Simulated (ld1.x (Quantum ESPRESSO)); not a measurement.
**La: generating and testing a PAW potential**

Aim: build the potential from the settings below, then test how well it stands in for the atom: other configurations, scattering, ghost states and the plane-wave cutoff that it needs.

The numbers are computed with ld1.x (Quantum ESPRESSO) 7.5 (PBE, scalar-relativistic, spin-unpolarised reference atom).

## Step 1: The design

Typed settings, in words:

```
element                 : lanthanum (La, Z = 57)
type                    : PAW
frozen core             : [Kr] 4d10
valence charge          : 11
reference configuration : 4f0 5s2 5p6 5d1 6s2 6p0
partial waves           : 5s (bound): rcut 2.60, rcutus 2.85 bohr; 6s (bound): rcut 2.60, rcutus 2.85 bohr; 5p (bound): rcut 2.95, rcutus 3.15 bohr; 6p (bound, empty): rcut 2.95, rcutus 3.15 bohr; 5d (bound): rcut 2.20, rcutus 2.95 bohr; 5d channel at 0.25 Ry: rcut 2.20, rcutus 2.95 bohr; 4f (bound, empty): rcut 1.10, rcutus 1.35 bohr; 4f channel at 1.6 Ry: rcut 1.10, rcutus 1.35 bohr
local potential         : all-electron potential smoothed inside 2.05 bohr (lloc = -1)
core correction         : Bessel-smoothed model core inside 1.30 bohr
augmentation charge     : BESSEL, radius 1.15 bohr
```

The nodes and maxima of the atom's own shells, from an earlier all-electron run, set the scale for the radii.

All-electron outer shells of the reference configuration (PBE, scalar-relativistic, ld1.x):

| shell | level (eV) | outermost node (bohr) | outermost maximum (bohr) |
| --- | --- | --- | --- |
| 4p | -200.00 | 0.34 | 0.63 |
| 4d | -103.85 | 0.32 | 0.68 |
| 5s | -38.92 | 0.77 | 1.41 |
| 5p | -22.40 | 0.83 | 1.58 |
| 4f | -4.35 | – | 0.75 |
| 6s | -3.68 | 1.86 | 3.84 |
| 5d | -3.09 | 0.95 | 2.21 |
| 6p | -1.35 | 2.21 | 4.93 |

## Step 2: Generating the potential

La.in

```
 &input
   title='La', zed=57., rel=1, dft='PBE', iswitch=3,
   config='[Xe] 4f0 5d1 6s2 6p0',
   nld=4, rlderiv=3.40, eminld=-5.0, emaxld=5.0, deld=0.02
 /
 &inputp
   pseudotype=3, lpaw=.true., tm=.true., lloc=-1, rcloc=2.05,
   nlcc=.true., new_core_ps=.true., rcore=1.30,
   which_augfun='BESSEL', rmatch_augfun=1.15,
   file_pseudopw='La.UPF', file_wfcaegen='ae.wfc', file_wfcncgen='nc.wfc', file_beta='beta', file_chi='chi', file_wfcusgen='us.wfc'
 /
8
5S  1  0   2.00   0.00  2.60  2.85  0.0
6S  2  0   2.00   0.00  2.60  2.85  0.0
5P  2  1   6.00   0.00  2.95  3.15  0.0
6P  3  1   0.00   0.00  2.95  3.15  0.0
5D  3  2   1.00   0.00  2.20  2.95  0.0
5D  3  2   0.00   0.25  2.20  2.95  0.0
4F  4  3   0.00   0.00  1.10  1.35  0.0
4F  4  3   0.00   1.60  1.10  1.35  0.0
 &test
   configts(1)='4f0 5s2 5p6 5d1 6s2 6p0'
 /
```

Command:

```bash
ld1.x < La.in > La.out
```

The output, La.out (without the banner and most projector matrices):

```text
     Program LD1 v.7.5
     --------------------------- All-electron run ----------------------------

     La
     scalar relativistic calculation

     atomic number is 57.00
     dft =PBE   lsd =0 sic =0 latt =0  beta=0.20 tr2=1.0E-14
     Exchange-correlation= PBE
                           (   1   4   3   4   0   0   0)
     mesh =1253 r(mesh) = 100.17801 a.u. xmin = -7.00 dx = 0.01250
     1 Ry =  13.60569312 eV, c = 137.03599908

     n l     nl                  e(Ry)          e(Ha)          e(eV)
     1 0     1S 1( 2.00)     -2848.2624     -1424.1312    -38752.5841
     2 0     2S 1( 2.00)      -453.4136      -226.7068     -6169.0067
     2 1     2P 1( 6.00)      -406.3601      -203.1801     -5528.8112
     3 0     3S 1( 2.00)       -96.9800       -48.4900     -1319.4804
     3 1     3P 1( 6.00)       -81.9569       -40.9784     -1115.0800
     4 0     4S 1( 2.00)       -19.5843        -9.7922      -266.4581
     4 1     4P 1( 6.00)       -14.6996        -7.3498      -199.9978
     3 2     3D 1(10.00)       -60.3798       -30.1899      -821.5086
     5 0     5S 1( 2.00)        -2.8608        -1.4304       -38.9238
     5 1     5P 1( 6.00)        -1.6464        -0.8232       -22.4001
     4 2     4D 1(10.00)        -7.6327        -3.8164      -103.8486
     4 3     4F 1( 0.00)        -0.3194        -0.1597        -4.3451
     5 2     5D 1( 1.00)        -0.2271        -0.1136        -3.0902
     6 0     6S 1( 2.00)        -0.2704        -0.1352        -3.6794
     6 1     6P 1( 0.00)        -0.0994        -0.0497        -1.3518

     final scf error:  7.1E-15 reached in  24 iterations

     Etot =  -16986.577802 Ry,   -8493.288901 Ha, -231114.164786 eV

     Ekin =   17968.644727 Ry,    8984.322364 Ha,  244475.865997 eV
     Encl =  -41108.807198 Ry,  -20554.403599 Ha, -559313.815392 eV
     Eh   =    6559.768131 Ry,    3279.884065 Ha,   89250.192146 eV
     Exc  =    -406.183462 Ry,    -203.091731 Ha,   -5526.407536 eV

     normalization and overlap integrals

     s(1S/1S) =  1.000000  <r> =   0.0251  <r2> =    0.0009  r(max) =   0.0161
     s(2S/2S) =  1.000000  <r> =   0.1074  <r2> =    0.0136  r(max) =   0.0914
     s(2P/2P) =  1.000000  <r> =   0.0942  <r2> =    0.0108  r(max) =   0.0729
     s(3S/3S) =  1.000000  <r> =   0.2852  <r2> =    0.0929  r(max) =   0.2610
     s(3P/3P) =  1.000000  <r> =   0.2832  <r2> =    0.0930  r(max) =   0.2546
     s(4S/4S) =  1.000000  <r> =   0.6542  <r2> =    0.4827  r(max) =   0.6108
     s(4P/4P) =  1.000000  <r> =   0.6931  <r2> =    0.5459  r(max) =   0.6341
     s(3D/3D) =  1.000000  <r> =   0.2600  <r2> =    0.0797  r(max) =   0.2111
     s(5S/5S) =  1.000000  <r> =   1.5570  <r2> =    2.7222  r(max) =   1.4112
     s(5P/5P) =  1.000000  <r> =   1.8039  <r2> =    3.6867  r(max) =   1.5792
     s(4D/4D) =  1.000000  <r> =   0.7675  <r2> =    0.6831  r(max) =   0.6750
     s(4F/4F) =  1.000000  <r> =   1.1808  <r2> =    1.8762  r(max) =   0.7460
     s(5D/5D) =  1.000000  <r> =   3.0007  <r2> =   10.8668  r(max) =   2.2132
     s(6S/6S) =  1.000000  <r> =   4.4227  <r2> =   22.1303  r(max) =   3.8361
     s(6P/6P) =  1.000000  <r> =   5.9851  <r2> =   41.0268  r(max) =   4.9256

     ------------------------ End of All-electron run ------------------------

     --------------------- Generating PAW atomic setup --------------------

      Generating local potential from pseudized AE potential:
      Matching radius rcloc =   2.0500

      Local pseudo, rcloc= 2.028 Estimated cut-off energy=     6.08 Ry

      Computing core charge for nlcc:

       r > 1.31 : true rho core
      Core charge pseudized with two Bessel functions
      Integrated core pseudo-charge :  14.40
      Wfc-us  5S rcutus= 2.878  Estimated cut-off energy=     6.94 Ry
      Wfc-us  6S rcutus= 2.878  Estimated cut-off energy=    14.13 Ry
      Wfc-us  5P rcutus= 3.180  Estimated cut-off energy=     8.65 Ry
      Wfc-us  6P rcutus= 3.180  Estimated cut-off energy=    16.17 Ry
      Wfc-us  5D rcutus= 2.950  Estimated cut-off energy=    13.11 Ry
      Wfc-us  5D rcutus= 2.950  Estimated cut-off energy=    15.13 Ry
      Wfc-us  4F rcutus= 1.359  Estimated cut-off energy=    84.79 Ry
      Wfc-us  4F rcutus= 1.359  Estimated cut-off energy=   112.46 Ry

     Required augmentation: BESSEL   radius:    1.150000
     Suggested rho cutoff for augmentation: 115.81 Ry

     Estimated PAW energy = -457.874084 Ryd

     The PAW screened D coefficients
     4.17948     4.24882     0.00000     0.00000     0.00000     0.00000
     0.00000     0.00000
     4.24882     3.22632     0.00000     0.00000     0.00000     0.00000
     0.00000     0.00000
     0.00000     0.00000     0.04640     1.13604     0.00000     0.00000
     0.00000     0.00000
     0.00000     0.00000     1.13604     0.95830     0.00000     0.00000
     0.00000     0.00000
     0.00000     0.00000     0.00000     0.00000     0.19390     0.15797
     0.00000     0.00000
     0.00000     0.00000     0.00000     0.00000     0.15797     0.13181
     0.00000     0.00000
     0.00000     0.00000     0.00000     0.00000     0.00000     0.00000
    -3.44214    -1.98013
     0.00000     0.00000     0.00000     0.00000     0.00000     0.00000
    -1.98013    -1.18027

     The PAW descreened D coefficients (US)
     2.06540    -1.34580     0.00000     0.00000     0.00000     0.00000
     0.00000     0.00000
    -1.34580    -1.84329     0.00000     0.00000     0.00000     0.00000
     0.00000     0.00000
     0.00000     0.00000     4.42105    -1.67598     0.00000     0.00000
     0.00000     0.00000
     0.00000     0.00000    -1.67598    -2.57334     0.00000     0.00000
     0.00000     0.00000
     0.00000     0.00000     0.00000     0.00000     0.59759     0.53399
     0.00000     0.00000
     0.00000     0.00000     0.00000     0.00000     0.53399     0.46725
     0.00000     0.00000
     0.00000     0.00000     0.00000     0.00000     0.00000     0.00000
     1.75291     1.53157
     0.00000     0.00000     0.00000     0.00000     0.00000     0.00000
     1.53157     1.30592

     ------------------- End of pseudopotential generation -------------------

     [... the all-electron block is printed once more ...]


     Computing logarithmic derivative in   3.40661
     Computing logarithmic derivative in   3.40661
     Computing the partial wave expansion
     R is outside the sphere for l=    0 j= 0.00
     R is outside the sphere for l=    0 j= 0.00
     R is outside the sphere for l=    1 j= 0.00
     R is outside the sphere for l=    1 j= 0.00
     R is outside the sphere for l=    2 j= 0.00
     R is outside the sphere for l=    2 j= 0.00
     R is outside the sphere for l=    3 j= 0.00
     R is outside the sphere for l=    3 j= 0.00

     ---------------------- Testing the pseudopotential ----------------------

     La
     scalar relativistic calculation

     atomic number is 57.00   valence charge is 11.00
     dft = SLA  PW   PBX  PBC   lsd =0 sic =0 latt =0  beta=0.20 tr2=1.0E-14
     mesh =1253 r(mesh) = 100.17801 xmin = -7.00 dx = 0.01250

     n l     nl             e AE (Ry)        e PS (Ry)    De AE-PS (Ry)
     4 3     4F   1( 0.00)       -0.31936       -0.31930       -0.00006
     1 0     5S   1( 2.00)       -2.86085       -2.86081       -0.00004
     2 1     5P   1( 6.00)       -1.64638       -1.64634       -0.00003
     3 2     5D   1( 1.00)       -0.22713       -0.22711       -0.00001
     2 0     6S   1( 2.00)       -0.27043       -0.27043       -0.00000
     3 1     6P   1( 0.00)       -0.09935       -0.09935       -0.00000

     eps = 6.4E-16  iter = 12

     Etot =  -16986.577802 Ry,   -8493.288901 Ha, -231114.164786 eV
     Etotps =  -457.874082 Ry,    -228.937041 Ha,   -6229.694255 eV

     Ekin =     107.409801 Ry,      53.704901 Ha,    1461.384792 eV
     Encl =    -208.348000 Ry,    -104.174000 Ha,   -2834.718947 eV
     Ehrt =      49.247737 Ry,      24.623869 Ha,     670.049600 eV
     Ecxc =    -406.183621 Ry,    -203.091811 Ha,   -5526.409701 eV
     (Ecc =     -32.152859 Ry,     -16.076430 Ha,    -437.461937 eV)

     ---------------------- End of pseudopotential test ----------------------
```

It took 1.5 s on 1 thread, shared host. This counts the later configuration tests of the new file too.

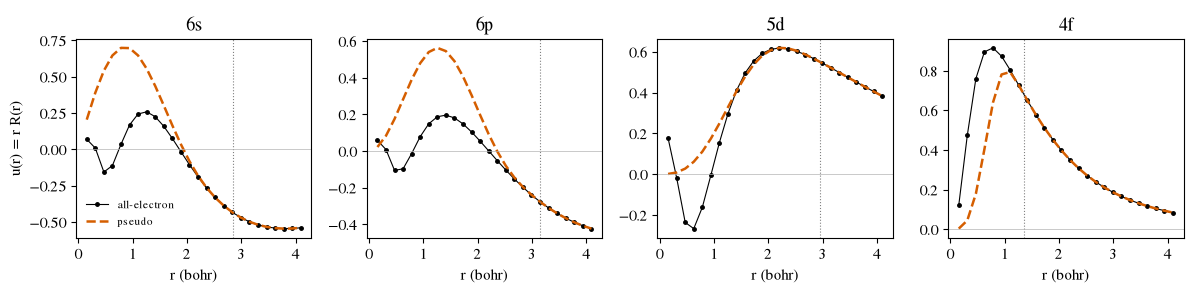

All-electron and pseudo partial waves (6s, 6p, 5d, 4f), with the matching radii dotted. The curves join 26 sampled radii, too few to resolve the innermost nodes.

## Step 3: Configuration tests

La.test.in

```
 &input
   title='La', zed=57., rel=1, dft='PBE', iswitch=2,
   config='[Xe] 4f0 5d1 6s2 6p0'
 /
 &test
   file_pseudo='La.UPF', nconf=8,
   configts(1)='4f0 5s2 5p6 5d1 6s2 6p0',
   configts(2)='4f0 5s2 5p6 5d1 6s1 6p0',
   configts(3)='4f0 5s2 5p6 5d1 6s0 6p0',
   configts(4)='4f0 5s2 5p6 5d0 6s0 6p0',
   configts(5)='4f0 5s2 5p6 5d0 6s2 6p0',
   configts(6)='4f0 5s2 5p6 5d1 6s0 6p2',
   configts(7)='4f0 5s2 5p6 5d0 6s2 6p1',
   configts(8)='4f0 5s2 5p5 5d1 6s2 6p0'
 /
```

Command:

```bash
ld1.x < La.test.in > La.test.out
```

La.test.out, the pseudopotential blocks:

```text
     ---------------------- Testing the pseudopotential ----------------------

     La
     scalar relativistic calculation

     atomic number is 57.00   valence charge is 11.00
     dft =SLA  PW   PBX  PBC   lsd =0 sic =0 latt =0  beta=0.20 tr2=1.0E-14
     mesh =1253 r(mesh) = 100.17801 xmin = -7.00 dx = 0.01250

     n l     nl             e AE (Ry)        e PS (Ry)    De AE-PS (Ry)
     4 3     4F   1( 0.00)       -0.31936       -0.31930       -0.00006
     1 0     5S   1( 2.00)       -2.86085       -2.86081       -0.00004
     2 1     5P   1( 6.00)       -1.64638       -1.64634       -0.00003
     3 2     5D   1( 1.00)       -0.22713       -0.22711       -0.00001
     2 0     6S   1( 2.00)       -0.27043       -0.27043       -0.00000
     3 1     6P   1( 0.00)       -0.09935       -0.09935       -0.00000

     eps = 6.0E-16  iter = 12

     Etot =  -16986.577802 Ry,   -8493.288901 Ha, -231114.164785 eV
     Etotps =  -457.874082 Ry,    -228.937041 Ha,   -6229.694255 eV

     Ekin =     107.409801 Ry,      53.704901 Ha,    1461.384792 eV
     Encl =    -208.348000 Ry,    -104.174000 Ha,   -2834.718947 eV
     Ehrt =      49.247737 Ry,      24.623869 Ha,     670.049601 eV
     Ecxc =    -406.183621 Ry,    -203.091811 Ha,   -5526.409701 eV
     (Ecc =     -32.152859 Ry,     -16.076430 Ha,    -437.461937 eV)

     ---------------------- End of pseudopotential test ----------------------
```

7 tests gave no usable energy difference (4f0 5s2 5p6 5d1 6s1 6p0; 4f0 5s2 5p6 5d1 6s0 6p0; 4f0 5s2 5p6 5d0 6s0 6p0; 4f0 5s2 5p6 5d0 6s2 6p0; others); the test run stopped with "negative rho".

## Step 4: Does it scatter like the atom?

Taken from the files of the generation run. The phase is arctan(r·u′/u) with u = r·R, unwrapped, with energies in Ry. A pole is an energy at which the radial function vanishes at the test radius. The pseudo phase is shifted by a multiple of π to meet the all-electron one at the reference energy. Levels narrower than the energy grid can be missing from the poles. Left out: p, where the overlap operator is not positive , so their phases aren't trusted. The last column is the largest difference on the grid between −1 and +1 Ry.

| channel | radius (bohr) | reference (Ry) | poles AE | poles PS | window around the reference with phases within 0.05 rad (Ry) | largest difference near zero (rad) |
| --- | --- | --- | --- | --- | --- | --- |
| s | 3.41 | -0.27 | -2.83, 1.72 | -2.83, 1.63, 3.48 | below 2.3 | 0.005 |
| d | 3.41 | -0.23 | 0.29, 4.48 | 0.29, 4.02 | below 1.9 | 0.001 |
| f | 3.41 | -0.32 | -0.28, 2.50 | -0.28, 2.50 | the whole range | 0.001 |

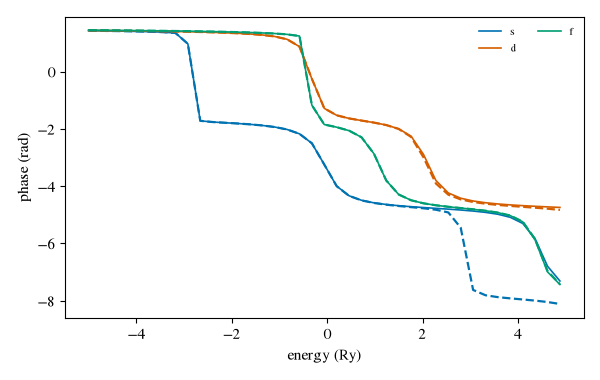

All-electron (solid) and pseudo (dashed) phases against energy.

## Step 5: Cutoff and ghost test in a Bessel basis

This step uses the generator's waves and projectors in a separate script. Basis: spherical Bessel functions vanishing at 20 bohr, q² up to the cutoff; potential fixed at the reference.

No cutoffs are read. The overlap operator is not positive in p (lowest eigenvalue -0.251), so the test is not defined there. The ghost test is not conclusive.

## Step 6: Summary of results

| quantity | value |
| --- | --- |
| cutoffs | not determined |
| bound ghosts | not determined |
| configuration tests | no usable energy difference |
| largest phase difference near zero energy, channels read | 0.005 rad |
| lowest eigenvalue of the overlap (Bessel basis) | -0.251 (p) |

In words: The overlap operator is not positive definite in p, so a plane-wave run would break down once the basis is large enough. The test run broke off, so later configurations gave nothing; no test gave an energy difference. No cutoffs are read. Ghosts could not be judged. Near zero energy the phases of the channels with partial waves that could be evaluated agree within 0.005 rad. These are tests on the free atom; a crystal test is still owed.
